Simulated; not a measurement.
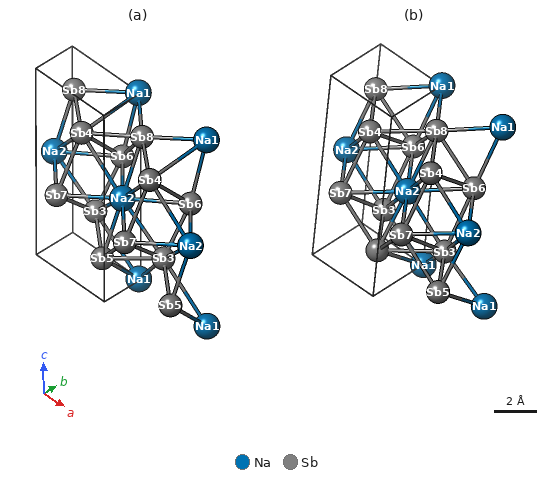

The structure of crystalline NaSb3 (built on the BiF3 (D0_3)_225 type) (coarse preliminary run) before (left) and after (right) a relaxation, at one scale.

A ball-and-stick model of the cell of the calculation, reduced to other axes, repeated 2 × 1 × 1 with one cell outlined, seen slightly off an axis. Lengths and directions refer to the drawn axes.

Level of theory: DFT PBE, scalar-relativistic, plane waves, PAW.

The input:
```yaml
crystal:
  lattice:
    - [0.0205347753, 3.8238459487, 3.831315512]
    - [3.8076317562, 3.8598881153, -0.0155073913]
    - [-3.7382367707, 7.6658886365, -3.8700470264]
  atoms:
    - { symbol: Na, position: [-0.0128051676, 0.0226915612, 0.0015420431] }
    - { symbol: Na, position: [0.505401534, 0.4948001066, 0.5037926037] }
    - { symbol: Sb, position: [0.7751412453, 0.7835720251, 0.7288001047] }
    - { symbol: Sb, position: [0.2542999625, 0.2292961776, 0.2453054434] }
    - { symbol: Sb, position: [0.3986757979, 0.3606143051, 0.8684988421] }
    - { symbol: Sb, position: [0.8882819529, 0.8325214286, 0.380960337] }
    - { symbol: Sb, position: [0.11517444, 0.1290683952, 0.6349398856] }
    - { symbol: Sb, position: [0.5758302349, 0.6474360006, 0.1361607405] }
basis:
  ecutwfc: 420
kpoints:
  mp_grid: { grid: [6, 6, 6] }
hamiltonian:
  xc: pbe
scf:
  occupations: { method: gaussian, width: 0.1 }
output:
  forces: true
  stress: true
  eigenvalues: true
relax:
  adjacent_minimum: "off"
  f_tol: 0.015
  max_steps: 120
  cell: { stress_tol: 0.15 }
```

Command:
```bash
dft run input.yaml --threads 1 --pin off --max-ram 2560MiB --backend cpu --events-out ev --progress --plain --runs-dir out
```

Q: What changed between the two?

A: The run was cut off at its time limit before the relaxation converged, so the last structure is only a point on the way. Over 5 geometry steps the energy falls by 0.471 eV per cell of the calculation. Largest force component: 0.36 eV/Å at the start, 0.089 eV/Å at the end. Pressure: 0.20 GPa at the start and −0.16 GPa at the end. Sb3 moves most relative to the cell: 0.37 Å roughly along [0 1 −1]. Largest moves by element: Sb 0.37 Å, Na 0.13 Å. The volume changes by −2.2 %, with a 5.398 → 4.887 Å (−9.5 %), b 5.413 → 5.790 Å (+7.0 %), c 9.289 → 8.887 Å (−4.3 %), α 90.4° → 80.9°, β 105.8° → 103.4°, γ 119.8° → 116.5°. Among the contacts that change: Na1–Sb4 3.690 → 4.509 Å, Na2–Sb3 3.883 → 4.641 Å, Sb6–Sb8 4.021 → 3.336 Å, Na1–Sb3 3.919 → 3.289 Å. Among the angles between lasting bonds that change: Sb5–Sb3–Sb7 68.6° → 86.2°, Na2–Sb3–Sb7 131.4° → 114.8°, Na1–Sb8–Na1 110.9° → 94.3°. The space group stays P1 (No. 1). The run took 13 min on 1 thread of AMD EPYC 7R43 64-Core Processor (Zen 3), with other jobs on the host, peak memory 1.3 GiB.
